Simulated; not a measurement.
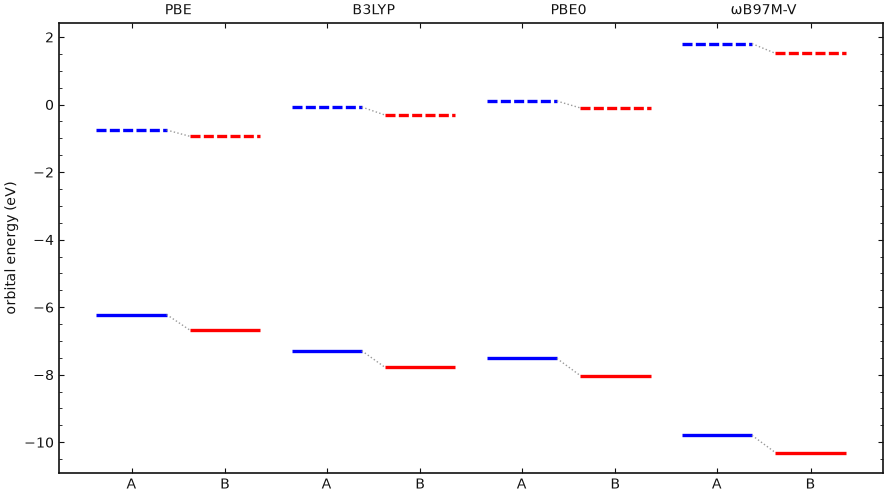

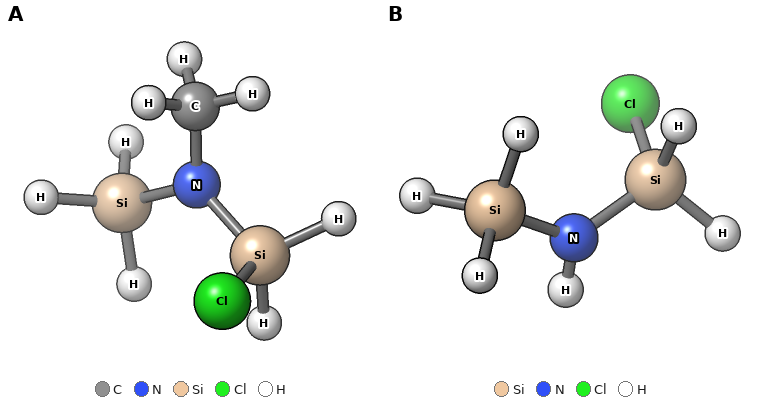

One change: A, CH₈ClNSi₂ (SMILES CN([SiH3])[SiH2]Cl), becomes B, Si₂NH₆Cl (SMILES [SiH3]N[SiH2]Cl). CH₃ on N is replaced by H. HOMO (solid) and LUMO (dashed) computed in def2-TZVPP at PBE0-D4/def2-TZVP geometries, both minima by their frequencies, gas phase. Empty levels above zero depend strongly on the basis.

Q: What does the change do to HOMO and LUMO?

A: PBE: the HOMO falls by 0.46 eV, the LUMO falls by 0.19 eV, and the separation goes from 5.47 to 5.74 eV. B3LYP: the HOMO falls by 0.49 eV, the LUMO falls by 0.24 eV, and the separation goes from 7.22 to 7.47 eV. PBE0: the HOMO falls by 0.51 eV, the LUMO falls by 0.20 eV, and the separation goes from 7.62 to 7.93 eV. ωB97M-V: the HOMO falls by 0.51 eV, the LUMO falls by 0.29 eV, and the separation goes from 11.60 to 11.82 eV.

Q: Do the functionals agree on the effect?

A: They agree on the direction for both levels; the HOMO shift lies between −0.51 and −0.46 eV and the LUMO shift between −0.29 and −0.19 eV, while the separations themselves differ by up to 6.1 eV between functionals.

Known limits of this run: one conformer of each flexible molecule.
